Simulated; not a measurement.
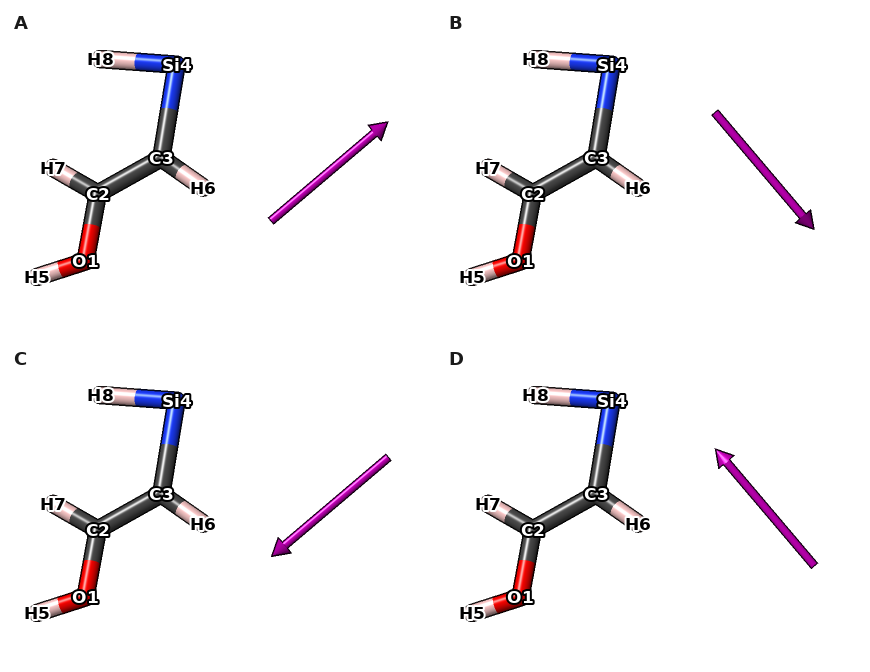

The same molecule four times, each with an arrow. Computed geometry: PBE0-D4/def2-TZVP optimisation. No frequency run is at hand to confirm it as a minimum. Method: RKS PBE0-D4/def2-TZVP.

Which arrow points along the dipole moment, from the negative to the positive end?

C. The dipole moment is 3.72 D; it points from the side of Si4 to the side of H5 (the outermost atoms at the two ends).

Run time: the PBE0-D4/def2-TZVP run behind this (8 atoms in its input) took 14 s (wall time) on 2 threads of Intel Xeon Platinum 8488C. The host was shared with other jobs. The program was a development build.
